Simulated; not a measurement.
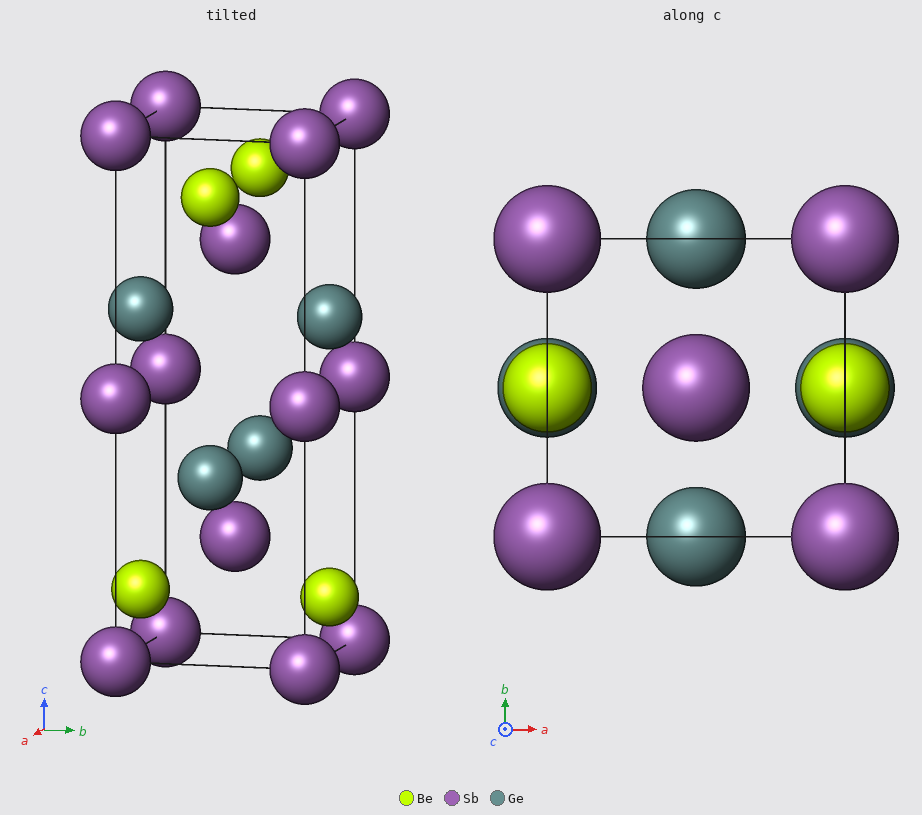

The image is a spheres-only drawing of a crystal, viewed slightly off an axis and along the c axis. The conventional unit cell is outlined; an atom on or near a face, edge or corner is repeated at each equivalent position.

BeGeSb$_{2}$, space group P-4m2 (No. 115), a = 4.232 Å, b = 4.232 Å, c = 11.528 Å, α = 90.00°, β = 90.00°, γ = 90.00°. The initial geometry was a structure type filled with these elements by a generator (whether the compound takes this form wasn't checked). Earlier steps of the study may have refined or changed the cell and positions. An electronic-structure calculation with the program was run on it.

This one geometry was computed with an electronic-structure code (DFT, plane waves, PAW) at three levels of theory: PBE with spin-orbit coupling, r2SCAN and PBE. It was relaxed beforehand with r2SCAN.

**How does the band gap change with the level of theory?**

All levels give a metal.

**Collect the results in a table.**

| level | cutoff (eV) | k-mesh of the run's cell | gap (eV) | pressure (GPa) |
| --- | --- | --- | --- | --- |
| PBE with spin-orbit coupling | 420 | 6×6×2 | metal | 1.3 |
| r2SCAN | 500 | 6×6×2 | metal | 0.0 |
| PBE | 420 | 6×6×2 | metal | 1.3 |

Gaps are taken on the k-mesh, the band path or extra points of each run.

Cost: 3 timed runs behind this (inputs of 8 atoms) took 8.9 to 26 s of wall time each, on 2 threads of AMD EPYC 7R13 (Zen 3), plus one NVIDIA H100 GPU for one of the runs. Among them: r2SCAN single point, 22 s on 2 threads; PBE band structure, 26 s on 2 threads. This isn't a like-for-like benchmark. The hosts were shared with other jobs. The program was a development build.
